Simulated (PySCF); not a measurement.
C$_{4}$H$_{7}$ClF$_{2}$Ge

```xyz
15

F     0.6624   -0.4480   -1.7367
C     0.8075   -0.8609   -0.4243
C    -0.5744   -1.2131    0.1126
C    -1.4899    0.0065   -0.0651
Ge   -0.2874    1.5792    0.1430
C     1.2879    0.3660    0.3339
F     1.4711    0.0226    1.6555
Cl    2.8283    0.9623   -0.2867
H     1.5137   -1.6963   -0.4129
H    -0.4658   -1.4692    1.1669
H    -0.9698   -2.0802   -0.4175
H    -2.3127   -0.0174    0.6463
H    -1.9185    0.0055   -1.0671
H    -0.1152    2.4510   -1.0592
H    -0.4417    2.4000    1.3894
```

Geometry: GFN2-xTB.

Theory: PBE0/def2-SVPD, SCF density, gas phase (PySCF).

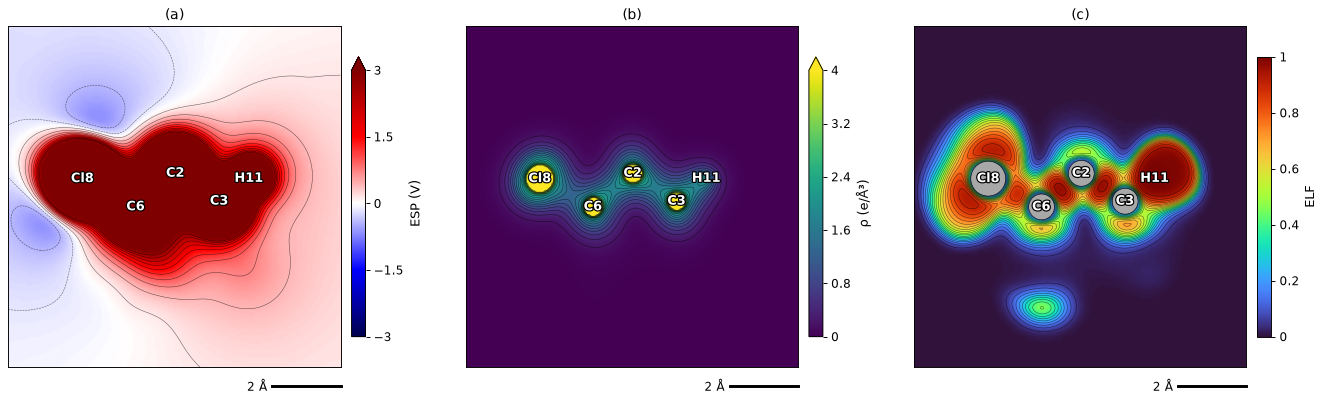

Figure 1. (a) electrostatic potential; (b) total electron density; (c) ELF on the plane of atoms C2, C6 and Cl8. Grey discs cover the atomic cores in the ELF map.

> Interpret the plot.

The plane passes through C, Cl and H nuclei.
C–C (1.52 Å): ρ at the midpoint is about 1.8 e/Å³; the ELF peaks at about 0.95 between the atoms (localised, covalent bonding).
C–Cl (1.76 Å): the density is about 1.4 e/Å³ at the midpoint; the ELF peaks at about 0.90 between the atoms: a covalent bond.
C–H (1.09 Å): the density is about 2 e/Å³ at the midpoint; the ELF climbs to about 1 towards the hydrogen, as it does in any bond to H; an ordinary covalent bond to hydrogen.
The ELF also peaks beside Cl8, away from the bonds: lone-pair regions.
In this plane, outside the dense part of the molecule, the potential is most negative (−0.7 V) near Cl8.

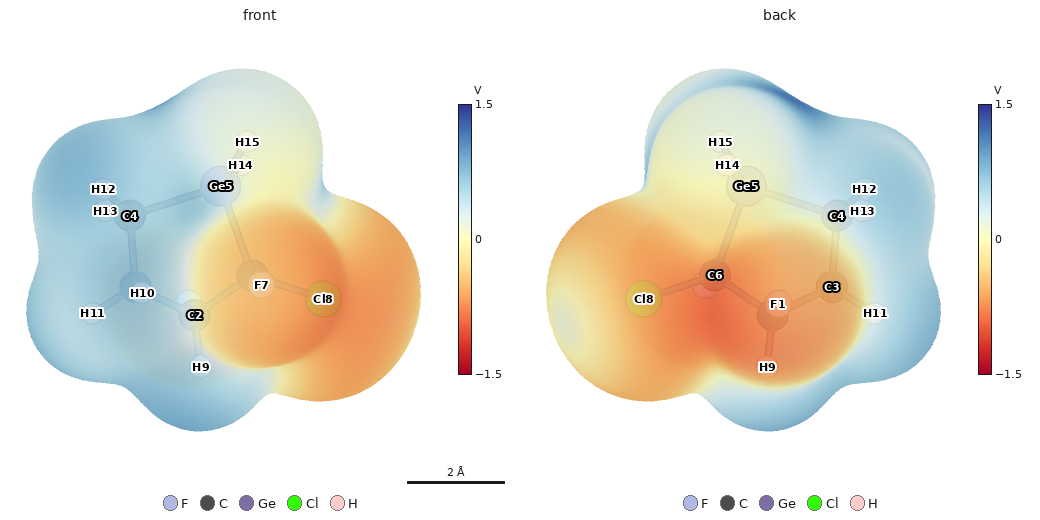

Figure 2. The electrostatic potential painted on the density surface at 0.001 e/bohr³, seen from the front and from behind; red is negative and blue positive.

> Describe the electrostatic potential map.

The most negative region (about −0.9 V) lies over F1 and Cl8, the most positive (about +1.1 V) over Ge5. Cl8 shows a σ-hole: about +0.2 V at the tip opposite its bond, against about −0.6 V on its flanks.

Cost: the TDDFT PBE0/def2-SVPD run behind this (15 atoms in its input) took 38 s (wall time) on one thread of AMD EPYC 9R45, with a peak memory of 1.1 GiB. The host was shared with other jobs.
